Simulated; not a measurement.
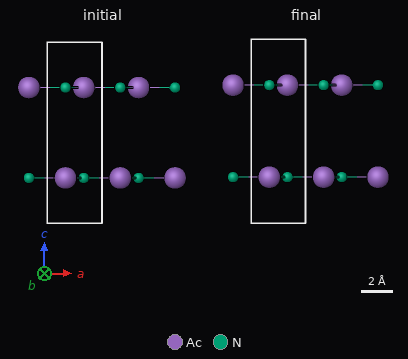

The structure of solid AcN (built on the hBN type) before (left) and after (right) a relaxation, at one scale.

The picture is a ball-and-stick view of the cell of the calculation, repeated 2 × 1 × 1 with one cell outlined, seen along the b axis.

Case: volume × 1.020.

The calculation used an electronic-structure code, DFT PBEsol, scalar-relativistic, plane waves, PAW.

Input
```yaml
crystal:
  lattice:
    - [4.1992621379, -1.0e-10, 0.0]
    - [-2.0996310688, 3.6366676886, 0.0]
    - [0.0, 0.0, 11.9952048029]
  atoms:
    - { symbol: Ac, position: [0.3333333333, 0.6666666667, 0.25] }
    - { symbol: Ac, position: [0.6666666667, 0.3333333333, 0.75] }
    - { symbol: "N", position: [0.3333333333, 0.6666666667, 0.75] }
    - { symbol: "N", position: [0.6666666667, 0.3333333333, 0.25] }
basis:
  ecutwfc: 600
  ecutrho_ratio: 5
kpoints:
  mp_grid: { grid: [8, 8, 2] }
hamiltonian:
  xc: pbesol
scf:
  occupations: { method: gaussian, width: 0.05 }
output:
  forces: true
  stress: true
  eigenvalues: true
relax:
  f_tol: 0.01
  max_steps: 40
  cell: { stress_tol: 0.1, fix: [volume] }
```

Command:
```bash
dft run input.yaml --threads 4 --pin off --max-ram 4096MiB --backend cpu --events-out ev --progress --plain --runs-dir out
```

> What changed between the two?

The energy falls by 3.5 meV per atom in 2 accepted moves (3 points after the start). All forces vanish by symmetry, so only the cell relaxes. The pressure goes from −1.73 to −0.70 GPa. The SCF was repeated once at an unchanged geometry on a basis and grid sized afresh for the cell, which shifted the energy by less than 0.05 meV per atom at most. No atom moves by more than 0.005 Å relative to the cell. The drawn cell changes at constant volume: a = b 4.199 → 4.163 Å (−0.9 %), c 11.995 → 12.206 Å (+1.8 %). Some distances before and after: Ac1–N4 2.424 → 2.403 Å. The space group stays P6_3/mmc (No. 194).

Time and hardware: the PBEsol fixed-volume relaxation behind this (4 atoms in its input) took 40 s of wall time on 4 threads of Arm Neoverse N1. The host was shared, so the time is rough. The program was a development build.
